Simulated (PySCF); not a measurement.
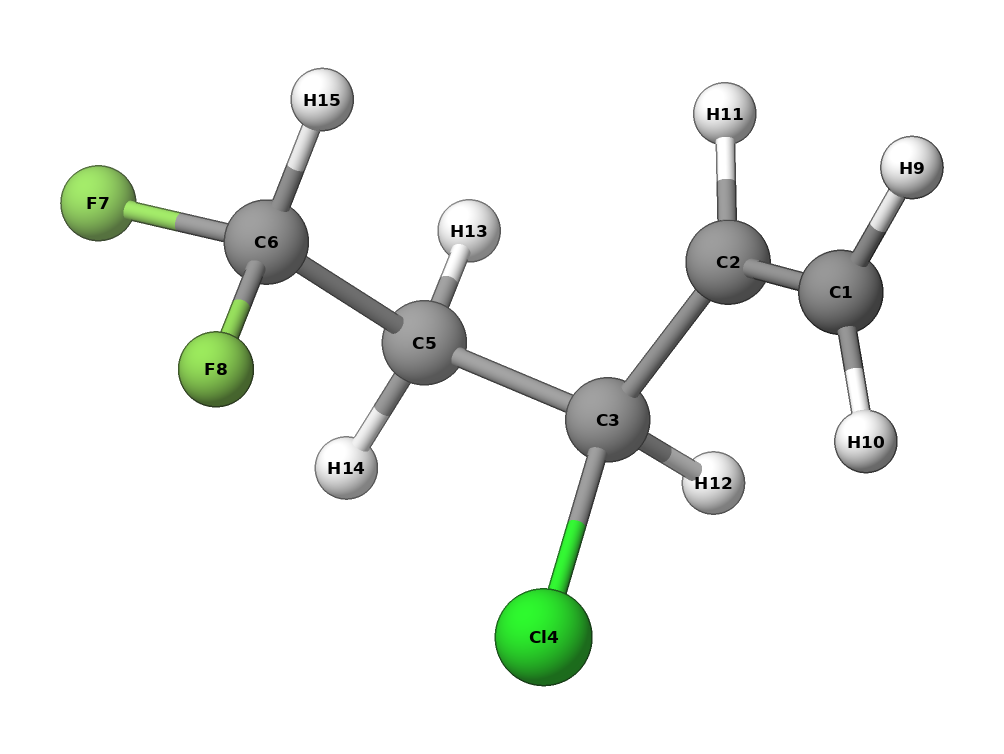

State: charge +1, doublet. The geometry was computed by an optimisation with GFN2-xTB. No frequency run is at hand to confirm it as a minimum. Level of theory: UKS B3LYP, pcH-1 on C Cl F H, non-relativistic (PySCF 2.14.0).

Give the isotropic hyperfine couplings (Fermi-contact term alone) of C1, C2, C3, Cl4, C5, C6, F7, F8, H9, H10, H11, H12, H13, H14, H15.

| atom | isotope | a_iso (MHz) |
| --- | --- | --- |
| C1 | 13C | 19.3 |
| C2 | 13C | −1.0 |
| C3 | 13C | −16.5 |
| Cl4 | 35Cl | 6.2 |
| C5 | 13C | −1.9 |
| C6 | 13C | −2.4 |
| F7 | 19F | 19.9 |
| F8 | 19F | 42.4 |
| H9 | 1H | −14.7 |
| H10 | 1H | −12.6 |
| H11 | 1H | −0.3 |
| H12 | 1H | 273.2 |
| H13 | 1H | −5.4 |
| H14 | 1H | 1.6 |
| H15 | 1H | 52.1 |

The run warned: orbitally degenerate or nearly so: second-order g, spin-orbit hyperfine and D do not apply.

Run time: the PySCF run behind this (15 atoms in its input) took 38 s on one thread of AMD EPYC 9R45, with a peak memory of 0.97 GiB. The host was shared, so the time is rough.
